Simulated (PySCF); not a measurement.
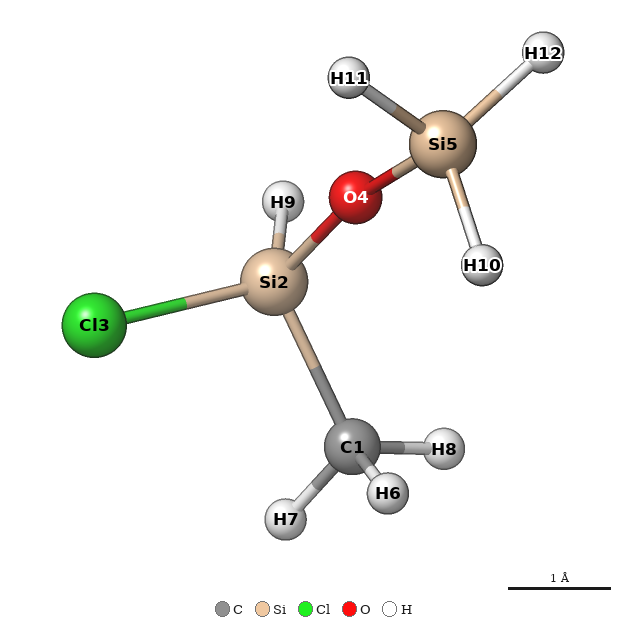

The atoms are numbered. Geometry: a distorted geometry made from a computed GFN2-xTB structure, not a minimum.

Give these bond angles: Si2–C1–H6, Si2–C1–H7, Si2–C1–H8, C1–Si2–Cl3, C1–Si2–O4, C1–Si2–H9, Cl3–Si2–O4, Cl3–Si2–H9, O4–Si2–H9, Si2–O4–Si5, O4–Si5–H10, O4–Si5–H11, O4–Si5–H12.

```tsv
angle	degrees
Si2–C1–H6	111.4
Si2–C1–H7	114.2
Si2–C1–H8	117.5
C1–Si2–Cl3	105.1
C1–Si2–O4	111.9
C1–Si2–H9	107.0
Cl3–Si2–O4	102.3
Cl3–Si2–H9	123.1
O4–Si2–H9	107.3
Si2–O4–Si5	168.2
O4–Si5–H10	105.5
O4–Si5–H11	106.0
O4–Si5–H12	108.2
```

The PBE0/pcSseg-1 NMR shielding run behind this (12 atoms in its input) took 18 s of wall time on one thread (processor not recorded).
